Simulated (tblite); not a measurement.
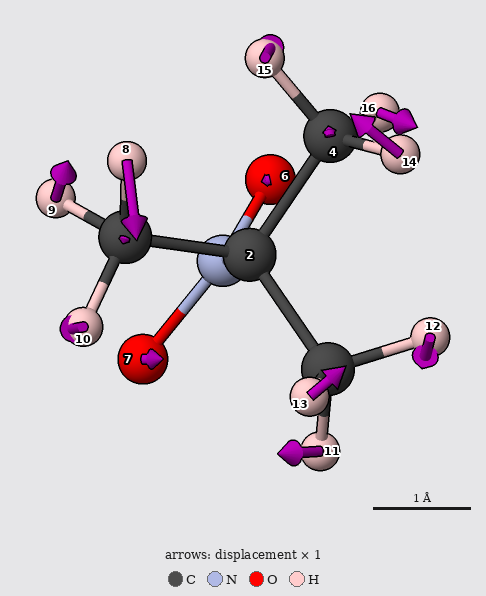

A relaxation of C4H9NO2. The starting structure is drawn; purple arrows show the displacements, at their true length. The two geometries are superimposed by the best rigid fit.

The picture is a ball-and-stick view, seen face on.

These are results of GFN2-xTB geometry optimisation, gas phase in tblite 0.8.0, not measurements. 

### Which element moves most?

Hydrogen: up to 0.91 Å, against 0.26 Å for oxygen.

### Describe the change and its energy.

An H atom moves most after the best rigid fit: 0.91 Å. Largest moves by element: H 0.91 Å, O 0.26 Å, C 0.12 Å, N 0.05 Å. Near-neighbour distances that change, for instance: N–O 1.401 → 1.208 Å, C–C 1.472 → 1.527 Å, N–O 1.253 → 1.205 Å, C–H 1.132 → 1.088 Å. Bond angles that change, for instance: C–C–H 105.1° → 110.7°, H–C–H 103.3° → 108.5°, C–C–N 111.3° → 106.4°. Among other motions, groups turn about C–C by about 40°, C–C by about 40°, C–C by about 35°. After 66 geometry steps the energy has fallen by 1.685 eV. Cost: 0.27 s on 1 thread of Intel(R) Xeon(R) 6975P-C (shared host).
